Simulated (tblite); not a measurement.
## C4H4F2: geometry relaxation

The run: geometry relaxation of C4H4F2. Method and program: GFN2-xTB geometry optimisation, gas phase (tblite 0.8.0).

It belongs to a series of runs on one base structure; here: constitutional isomer.

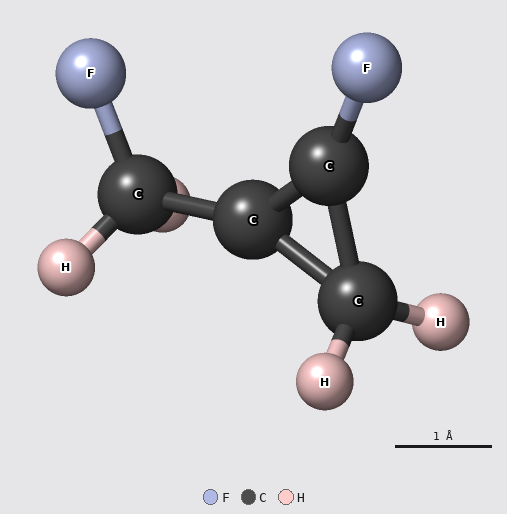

The input geometry (ball-and-stick view, seen at a tilt).

**The input**
```
{"job": {"kind": "relax", "xc": "GFN2-xTB", "basis": "xTB"}, "charge": 0, "multiplicity": 1}
F     -1.754800     1.615000     0.036300
C     -1.494600     0.274900    -0.028100
C     -0.001000     0.000800    -0.002200
C      1.180500     0.591900     0.031700
F      2.003700     1.682100     0.110400
C      1.168400    -0.900600    -0.028700
H     -1.896700    -0.253000     0.855400
H     -1.951600    -0.102000    -0.949000
H      1.301100    -1.496300     0.904400
H      1.453900    -1.408300    -0.952700
```

The first line tells a small driver script what to run in tblite; the rest is the geometry in Å.

Machine: 1 CPU thread, shared host.

Launched with:
```bash
OMP_NUM_THREADS=1 python <driver script> task.json out
```

**The program's output**
```
step      E/eV     max force
  0    -542.93341    2.938
  1    -543.10218    1.324
  2    -543.15066    1.366
  3    -543.16477    0.901
  4    -543.17419    0.226
  5    -543.17804    0.150
  6    -543.18102    0.188
  7    -543.18250    0.112
  8    -543.18377    0.106
  9    -543.18487    0.123
 10    -543.18616    0.131
 11    -543.18755    0.109
 12    -543.18899    0.125
 13    -543.19021    0.128
 14    -543.19110    0.089
 15    -543.19172    0.067
 16    -543.19220    0.061
 17    -543.19262    0.068
 18    -543.19304    0.064
 19    -543.19346    0.063
 20    -543.19377    0.044
 21    -543.19393    0.028
 22    -543.19401    0.023
 23    -543.19407    0.024
 24    -543.19412    0.020
 25    -543.19416    0.015
 26    -543.19418    0.010
 27    -543.19419    0.009
```

**Trajectory as extended XYZ (Å, eV, eV/Å), 10 of the 28 frames kept, from step=0 to step=27**
```
10
Properties=species:S:1:pos:R:3:forces:R:3 step=0 energy=-542.93341
F    -1.7548    1.6150    0.0363    0.0710  -0.3170   0.1620
C    -1.4946    0.2749   -0.0281    1.2910  -0.7630   0.2170
C    -0.0010    0.0008   -0.0022   -0.5880   2.8420  -0.4600
C     1.1805    0.5919    0.0317   -0.2240   0.4260   0.1820
F     2.0037    1.6821    0.1104   -1.2150  -1.5680  -0.0800
C     1.1684   -0.9006   -0.0287    0.6290  -1.2330   0.6630
H    -1.8967   -0.2530    0.8554   -0.3050   0.3920  -0.1850
H    -1.9516   -0.1020   -0.9490    0.0060  -0.0450   0.0120
H     1.3011   -1.4963    0.9044    0.3780   0.2830  -0.7890
H     1.4539   -1.4083   -0.9527   -0.0440  -0.0180   0.2780
10
Properties=species:S:1:pos:R:3:forces:R:3 step=3 energy=-543.16477
F    -1.7541    1.5970    0.0453   -0.1210  -0.0230   0.1070
C    -1.4578    0.2559   -0.0263   -0.3400   0.1240  -0.0320
C    -0.0099    0.0830   -0.0241    0.6370  -0.0400  -0.1470
C     1.1853    0.5875    0.0405   -0.5820  -0.6870   0.0200
F     1.9616    1.6274    0.1080    0.4570   0.4780   0.0520
C     1.1657   -0.9025   -0.0158   -0.2340   0.0670  -0.0880
H    -1.9093   -0.2365    0.8484   -0.0280   0.0830  -0.0490
H    -1.9452   -0.1053   -0.9437    0.1510  -0.1140   0.0290
H     1.3214   -1.4920    0.8834    0.1590   0.0550  -0.0860
H     1.4510   -1.4097   -0.9382   -0.1000   0.0560   0.1920
10
Properties=species:S:1:pos:R:3:forces:R:3 step=6 energy=-543.18102
F    -1.7635    1.5957    0.0532   -0.1160   0.0490   0.0330
C    -1.4645    0.2607   -0.0277    0.0590   0.0070  -0.0060
C    -0.0062    0.0833   -0.0360   -0.1250   0.0400   0.0060
C     1.1861    0.5796    0.0449    0.0820   0.1690   0.0060
F     1.9732    1.6327    0.1101    0.0350  -0.1010   0.0140
C     1.1537   -0.9050   -0.0171    0.0230  -0.0300   0.0140
H    -1.9130   -0.2303    0.8458   -0.0170   0.0050   0.0070
H    -1.9357   -0.1140   -0.9437    0.0370  -0.0610  -0.0470
H     1.3340   -1.4889    0.8773    0.0580  -0.0160   0.0460
H     1.4449   -1.4091   -0.9293   -0.0350  -0.0630  -0.0730
10
Properties=species:S:1:pos:R:3:forces:R:3 step=9 energy=-543.18487
F    -1.7815    1.5974    0.0599   -0.0560  -0.0450  -0.0480
C    -1.4650    0.2644   -0.0291   -0.0410   0.0040   0.0060
C    -0.0076    0.0914   -0.0395    0.0530   0.0230   0.1090
C     1.1876    0.5835    0.0465   -0.0200  -0.0790  -0.0450
F     1.9850    1.6257    0.1130    0.0650  -0.0140   0.0090
C     1.1497   -0.9049   -0.0168    0.0480   0.0570  -0.0180
H    -1.9163   -0.2265    0.8442    0.0220  -0.0290  -0.0160
H    -1.9260   -0.1239   -0.9475    0.0170   0.0340   0.0100
H     1.3463   -1.4878    0.8778   -0.0350   0.0350  -0.0090
H     1.4366   -1.4146   -0.9309   -0.0520   0.0140   0.0020
10
Properties=species:S:1:pos:R:3:forces:R:3 step=12 energy=-543.18899
F    -1.8131    1.5936    0.0574    0.0150  -0.0450  -0.0570
C    -1.4682    0.2679   -0.0287    0.0390  -0.0360   0.0320
C    -0.0072    0.1028   -0.0222    0.0530   0.0100   0.0150
C     1.1929    0.5853    0.0401    0.0510  -0.0110  -0.0020
F     2.0090    1.6121    0.1177    0.0270   0.0240  -0.0120
C     1.1538   -0.8990   -0.0185   -0.1210  -0.0320   0.0060
H    -1.9164   -0.2295    0.8408   -0.0190  -0.0520   0.0050
H    -1.9126   -0.1290   -0.9517    0.0190   0.0340   0.0180
H     1.3528   -1.4805    0.8780   -0.0240   0.0420  -0.0550
H     1.4177   -1.4191   -0.9355   -0.0410   0.0660   0.0490
10
Properties=species:S:1:pos:R:3:forces:R:3 step=15 energy=-543.19172
F    -1.8322    1.5856    0.0494    0.0380   0.0110   0.0040
C    -1.4656    0.2661   -0.0249    0.0120  -0.0070   0.0050
C    -0.0032    0.1144   -0.0087   -0.0320   0.0370  -0.0220
C     1.2023    0.5860    0.0360    0.0020   0.0590   0.0320
F     2.0284    1.6048    0.1190    0.0100   0.0150  -0.0270
C     1.1440   -0.8967   -0.0189   -0.0160   0.0030   0.0130
H    -1.9184   -0.2380    0.8389    0.0020  -0.0330   0.0030
H    -1.9004   -0.1294   -0.9524    0.0370  -0.0370  -0.0040
H     1.3544   -1.4725    0.8741   -0.0240  -0.0460   0.0420
H     1.3995   -1.4156   -0.9350   -0.0310  -0.0010  -0.0460
10
Properties=species:S:1:pos:R:3:forces:R:3 step=18 energy=-543.19304
F    -1.8351    1.5828    0.0462   -0.0020   0.0020   0.0270
C    -1.4637    0.2644   -0.0225   -0.0170   0.0150  -0.0170
C    -0.0020    0.1237   -0.0051    0.0280  -0.0160   0.0180
C     1.2056    0.5910    0.0389   -0.0190  -0.0410   0.0190
F     2.0388    1.6048    0.1153   -0.0100   0.0030  -0.0240
C     1.1370   -0.8948   -0.0174    0.0540   0.0340   0.0010
H    -1.9187   -0.2463    0.8379    0.0260   0.0160  -0.0180
H    -1.8893   -0.1347   -0.9528    0.0220  -0.0340  -0.0030
H     1.3502   -1.4740    0.8756   -0.0490   0.0000  -0.0300
H     1.3860   -1.4122   -0.9387   -0.0330   0.0210   0.0270
10
Properties=species:S:1:pos:R:3:forces:R:3 step=21 energy=-543.19393
F    -1.8384    1.5809    0.0467   -0.0240  -0.0120   0.0080
C    -1.4622    0.2644   -0.0224    0.0240  -0.0030  -0.0050
C    -0.0003    0.1292    0.0004    0.0060  -0.0100   0.0140
C     1.2080    0.5934    0.0433    0.0150   0.0030   0.0050
F     2.0453    1.6044    0.1095   -0.0130   0.0080  -0.0110
C     1.1371   -0.8905   -0.0159   -0.0210  -0.0150   0.0010
H    -1.9159   -0.2509    0.8354    0.0080   0.0230  -0.0020
H    -1.8782   -0.1426   -0.9539    0.0030   0.0060  -0.0040
H     1.3414   -1.4758    0.8742   -0.0110  -0.0040  -0.0110
H     1.3721   -1.4078   -0.9397    0.0130   0.0030   0.0050
10
Properties=species:S:1:pos:R:3:forces:R:3 step=24 energy=-543.19412
F    -1.8416    1.5794    0.0476   -0.0080   0.0020  -0.0060
C    -1.4604    0.2643   -0.0229   -0.0110   0.0030   0.0050
C     0.0008    0.1299    0.0026   -0.0020   0.0150  -0.0040
C     1.2095    0.5933    0.0446    0.0000  -0.0030   0.0020
F     2.0453    1.6055    0.1073    0.0000   0.0080  -0.0050
C     1.1355   -0.8909   -0.0157    0.0040  -0.0020  -0.0010
H    -1.9144   -0.2494    0.8348    0.0010  -0.0050   0.0100
H    -1.8755   -0.1435   -0.9545    0.0080   0.0060  -0.0020
H     1.3387   -1.4771    0.8731   -0.0010  -0.0170   0.0110
H     1.3710   -1.4069   -0.9395    0.0110  -0.0070  -0.0110
10
Properties=species:S:1:pos:R:3:forces:R:3 step=27 energy=-543.19419
F    -1.8436    1.5790    0.0473   -0.0040   0.0040  -0.0040
C    -1.4604    0.2647   -0.0225   -0.0010   0.0030   0.0040
C     0.0011    0.1312    0.0032    0.0020  -0.0030  -0.0050
C     1.2103    0.5932    0.0455    0.0000  -0.0030   0.0010
F     2.0451    1.6067    0.1057    0.0000  -0.0040  -0.0010
C     1.1352   -0.8913   -0.0156    0.0040   0.0030   0.0010
H    -1.9137   -0.2493    0.8356   -0.0010  -0.0050   0.0020
H    -1.8735   -0.1432   -0.9549    0.0020   0.0010   0.0030
H     1.3369   -1.4793    0.8733   -0.0030   0.0010  -0.0080
H     1.3715   -1.4069   -0.9402    0.0010   0.0030   0.0080
```

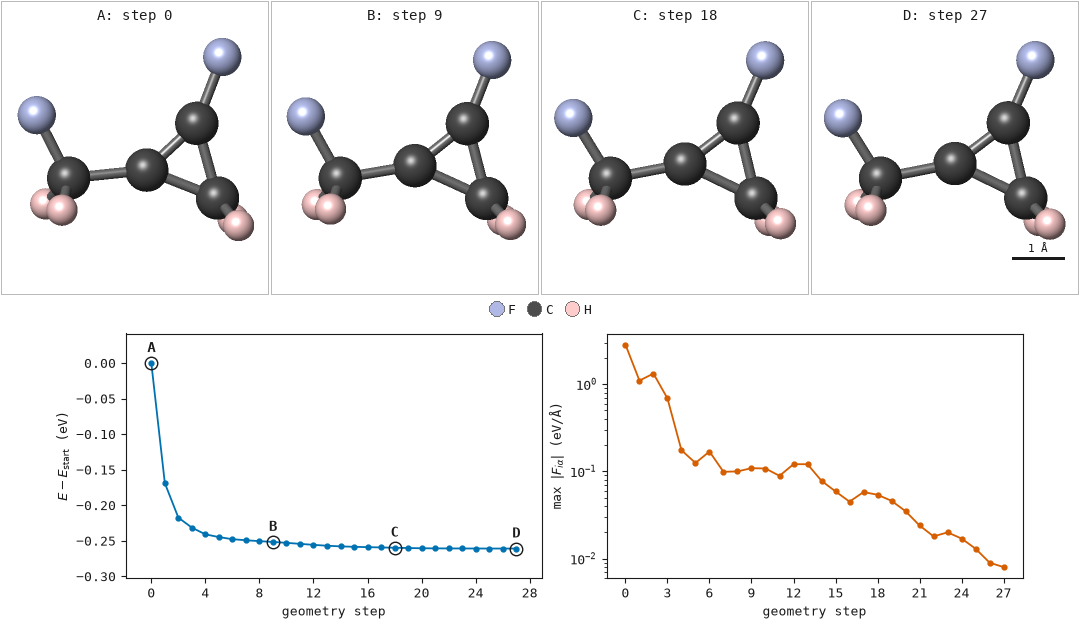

Frames of the relaxation (ball-and-stick view, seen at a tilt) above the curves, on which the letters mark them (steps are counted from 0).

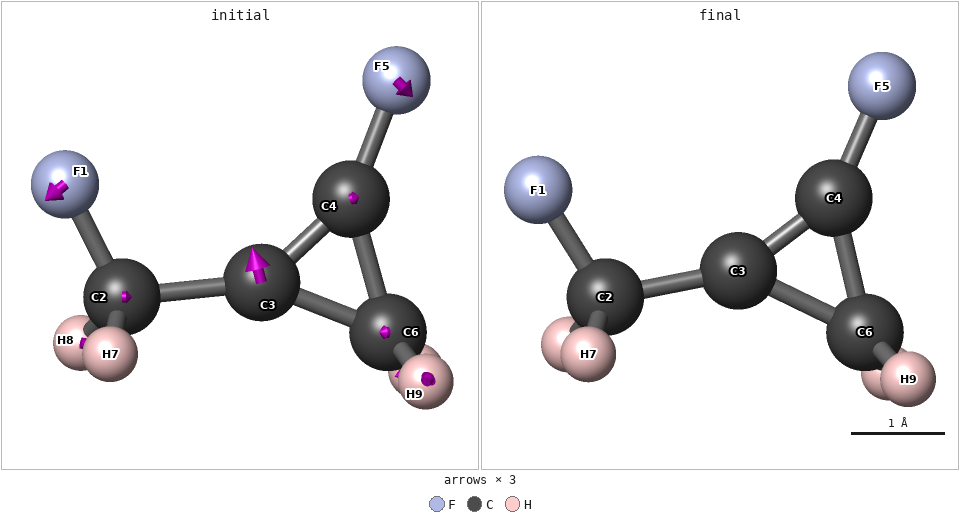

Before (left) and after (right) the relaxation, at one scale (ball-and-stick view, seen at a tilt). The pink arrows give the displacements, magnified 3 times. Over 27 geometry steps the energy falls by 0.261 eV. The largest force component goes from 2.8 to 0.008 eV/Å. The atom that moves furthest after the best rigid fit is C3 (0.13 Å). By element the largest moves are C 0.13 Å, F 0.10 Å, H 0.09 Å. Among the contacts that change: C4–F5 1.368 → 1.314 Å, C2–C3 1.519 → 1.468 Å, C3–C6 1.477 → 1.527 Å, C6–H9 1.115 → 1.085 Å. Among the angles that change: C2–C3–C4 143.0° → 153.9°, C2–C3–C6 152.7° → 143.1°, C3–C2–H7 105.0° → 110.8°. (Atoms are counted from 1 in the order of the input.)

**Summary**

```tsv
quantity	value
outcome	converged
total energy	−543.1942 eV
peak memory	0.18 GiB
```

Time and hardware: the GFN2-xTB geometry optimisation behind this (10 atoms in its input) took 0.15 s on one thread of Arm Neoverse N1. The machine was shared with other jobs.
